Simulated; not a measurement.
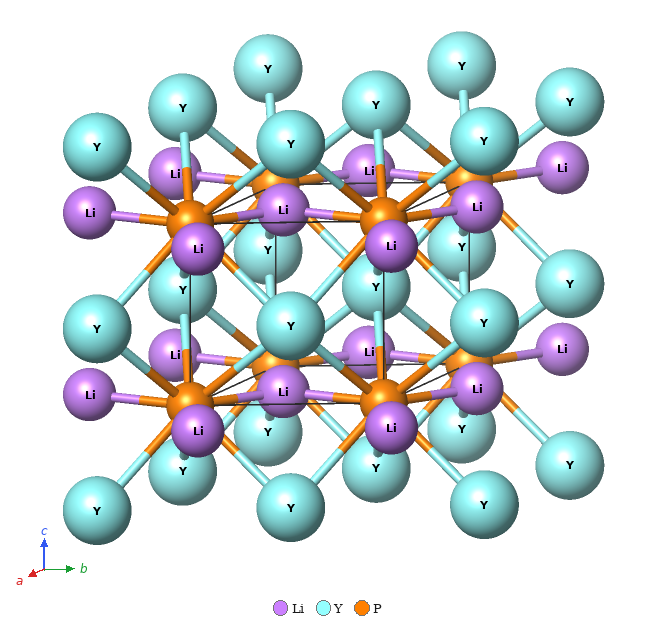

Shown here is a ball-and-stick view of the crystal, taken slightly off an axis. Thin lines show the conventional unit cell, with boundary atoms drawn in all their periodic places. The bonded neighbours beyond the faces are included. Cell: a = 4.03 Å, b = 4.03 Å, c = 3.87 Å, α = 90.00°, β = 90.00°, γ = 120.00°.

Its origin is a random cell made by a generator, so it need not be a real form of the compound. Earlier steps of the study, as a rule a relaxation of our own, may have changed the cell and positions, so they can lie some per cent off the listed ones. It went into a calculation with the program.

Summary of the structure:

The stoichiometry is LiYP. The atoms follow space group P-6m2 (No. 187); the Bravais lattice is primitive hexagonal. The cell has 3 atoms, namely 1 Li, 1 Y, 1 P. Li is linked to three P in a trigonal planar arrangement at about 2.3 Å. Each P has six Y and three Li (about 3.0 Å to Y, 2.3 Å to Li). The bonds build a three-dimensional framework.

Level of theory and settings: DFT PBE, scalar-relativistic, plane waves, PAW, a 420 eV plane-wave basis, a 12×12×12 grid in reciprocal space, Gaussian smearing of 0.1 eV, no spin polarisation.

Classify it as metallic or gapped, with the value.

A metal: bands cross the Fermi level.

Predict the Bader charges.

Li +0.79 e; Y +1.43 e; P -2.20 e.

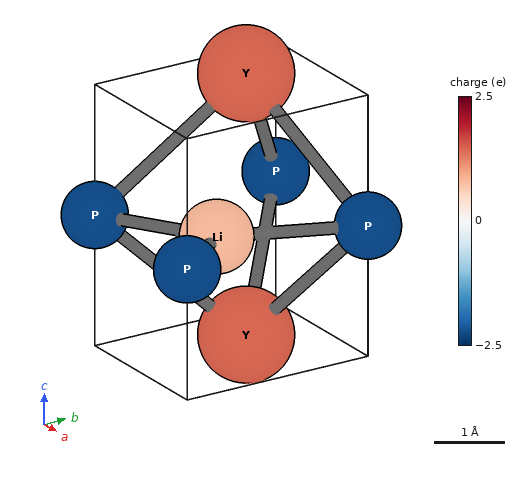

The atoms coloured by those charges. The run's cell of 3 atoms is drawn, so axes and origin can differ from the first picture.

Is this an equilibrium geometry for the method given?

Yes. All forces vanish to within 0.01 eV/Å. The pressure is 0.0 GPa, close to zero.

Run time: the PBE single point behind this (3 atoms in its input) took 17 s on one thread of AMD EPYC 9R05 (Zen 5), with a peak memory of 0.5 GiB. The command was `dft run input.yaml --threads 1 --pin off --max-ram 2560MiB --backend cpu --events-out ev --progress --plain --runs-dir out`. The host was shared, so the time is rough. The program was a development build.
